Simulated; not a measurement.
# N2 (singlet): inputs that go wrong at distance N1–N2 = 1.988 Å

2 inputs are run for N2 (singlet) as typed; the log has to tell whether the result can be used and what must change.

Method: the settings change from run to run; program: unnamed code, Gaussian basis.

**1. The geometry**

The geometry derives from a PBE0/def2-TZVP stationary point (not a proven minimum). One bond is set to the value named and the two fragments are kept rigid.

2 atoms, charge 0, spin multiplicity 1.

Atoms are counted from 1 here; the program's logs count them from 0.

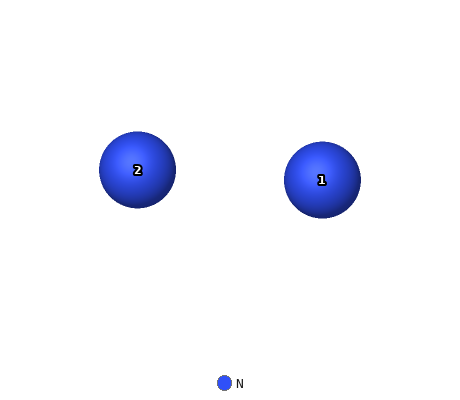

The geometry (nitrogen blue); atoms are numbered from 1 in the order of the file.

**2. Try 1**

Input file in.yaml:

```yaml
crystal:
  periodic: [false, false, false]
  atoms:
    - {symbol: N, position_ang: [0.000000, 0.000000, 0.000000]}
    - {symbol: N, position_ang: [0.000000, 0.000000, 1.988000]}
basis:
  gaussian: {orbitals: cc-pVDZ, point_charges: [{charge: -0.50, position_ang: [4.784, -0.739, -0.478]}]}
magnetization: {spin_polarized: true, initial_magnetization: 1}
correlation: {method: ccsdt_q_b, electrons: valence}
accuracy: high
scf: {lower_state_search: off}
output: {forces: true}
```

Launch:

```sh
> dft run in.yaml --threads 1 --pin off --events-out ev --progress --plain --max-ram 2393MiB
```

Output:

```text
Error: a molecule whose nuclei and cores have a total charge of 14 cannot have a net charge of 0 together with 1 unpaired electrons
```

Wall time 0.03 s (1 thread of Intel Xeon Platinum 8488C, shared host).

Diagnosis: The run was refused. The number of unpaired electrons doesn't fit the electron count. To mend it, make charge and initial_magnetization agree.

**3. Try 2**

Input file in.yaml:

```yaml
crystal:
  periodic: [false, false, false]
  atoms:
    - {symbol: N, position_ang: [0.000000, 0.000000, 0.000000]}
    - {symbol: N, position_ang: [0.000000, 0.000000, 1.988000]}
basis:
  gaussian: {orbitals: aug-cc-pVDZ}
correlation: {active_space: {window: {electrons: 2, orbitals: 2}, places: [1, 2]}}
```

Launched as before.

Output:

```text
Error: invalid value for `correlation.active_space`: name one of window, places and ras
```

Run time: 0.03 s. Hardware: 1 thread of Intel Xeon Platinum 8488C, shared host.

**Diagnosis.** The run was refused. The active space is defined twice. Fix: keep one definition.

**4. How the runs ended**

| try | level | ended | cause | time |
| --- | --- | --- | --- | --- |
| 1 | CCSDT(Q)/B on UHF/cc-pVDZ | refused | the number of unpaired electrons doesn't fit the electron count | 0.03 s |
| 2 | CASSCF(2,2)/aug-cc-pVDZ | refused | the active space is defined twice | 0.03 s |

2 refused.
